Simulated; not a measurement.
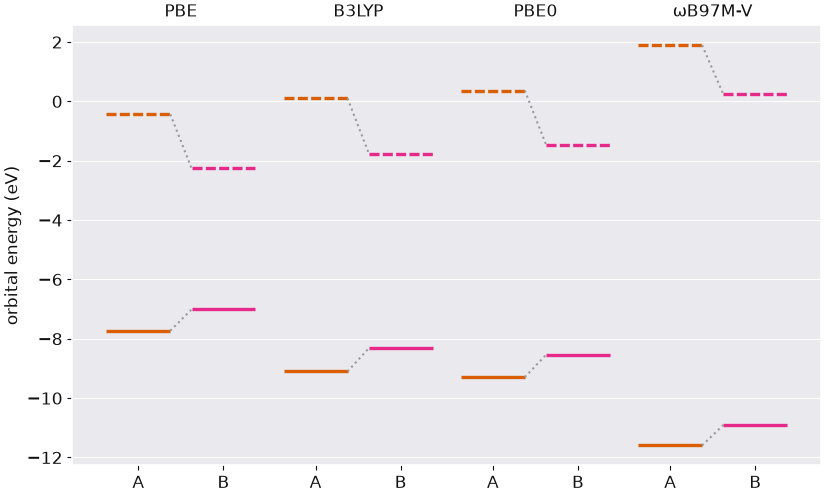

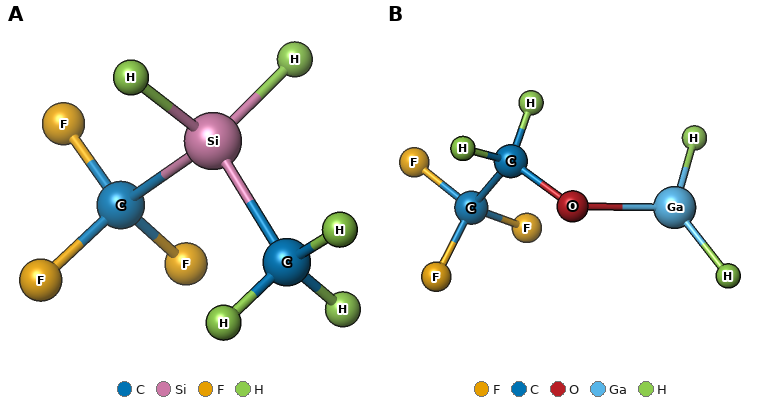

One change: A, C₂H₅F₃Si (SMILES C[SiH2]C(F)(F)F), becomes B, C₂H₄F₃GaO (SMILES FC(F)(F)C[O][GaH2]). CH₅Si (bound through Si) on C is replaced by CH₄GaO (bound through C). HOMO (solid) and LUMO (dashed) computed in def2-TZVPP at PBE0-D4/def2-TZVP geometries, both minima by their frequencies, gas phase. Empty levels above zero depend strongly on the basis.

What does the change do to HOMO and LUMO?

PBE: the HOMO rises by 0.72 eV, the LUMO falls by 1.82 eV, and the separation goes from 7.29 to 4.75 eV. B3LYP: the HOMO rises by 0.78 eV, the LUMO falls by 1.86 eV, and the separation goes from 9.20 to 6.56 eV. PBE0: the HOMO rises by 0.76 eV, the LUMO falls by 1.83 eV, and the separation goes from 9.66 to 7.07 eV. ωB97M-V: the HOMO rises by 0.69 eV, the LUMO falls by 1.66 eV, and the separation goes from 13.49 to 11.14 eV.

Do the functionals agree on the effect?

They agree on the direction for both levels; the HOMO shift lies between 0.69 and 0.78 eV and the LUMO shift between −1.86 and −1.66 eV, while the separations themselves differ by up to 6.4 eV between functionals.

Note: one conformer of each flexible molecule.
